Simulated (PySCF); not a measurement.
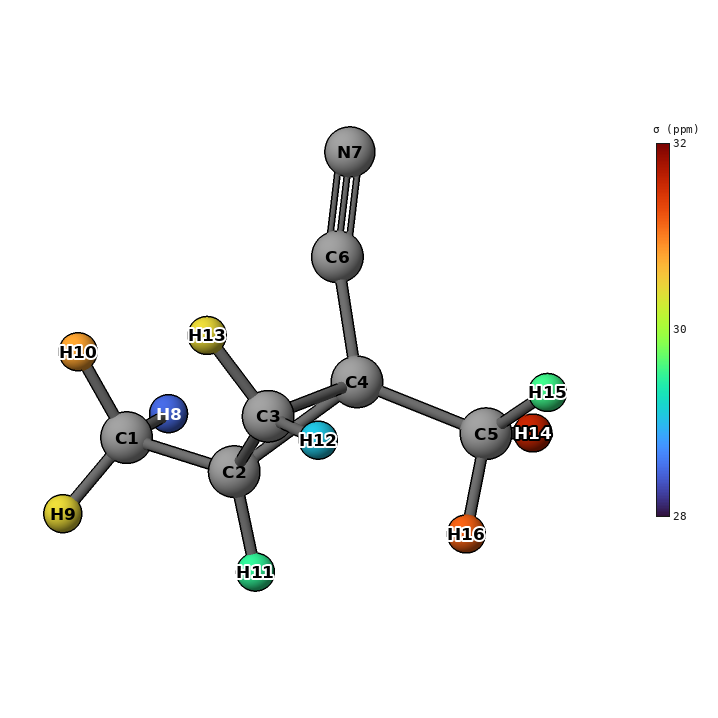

Atoms are coloured by their isotropic NMR shieldings (H only, the others grey). Geometry: a frame of a GFN2-xTB molecular-dynamics simulation, not a minimum. Method: GIAO PBE0/pcSseg-1 NMR shielding, non-relativistic, gas phase (PySCF 2.14.0).

> Which H atom is the most shielded (lowest chemical shift)?

H14 (31.59 ppm).

> Which H atom is the least shielded (highest chemical shift)?

H8 (28.50 ppm).

> How wide is the range of H shifts?

3.09 ppm.

Give the isotropic NMR shieldings of the H atoms atom by atom.

```
atom  σ (ppm)
  H8    28.50
  H9    30.44
 H10    30.81
 H11    29.50
 H12    29.06
 H13    30.44
 H14    31.59
 H15    29.56
 H16    31.16
```

The PBE0/pcSseg-1 NMR shielding run behind this (16 atoms in its input) took 55 s (wall time) on one thread (processor not recorded).
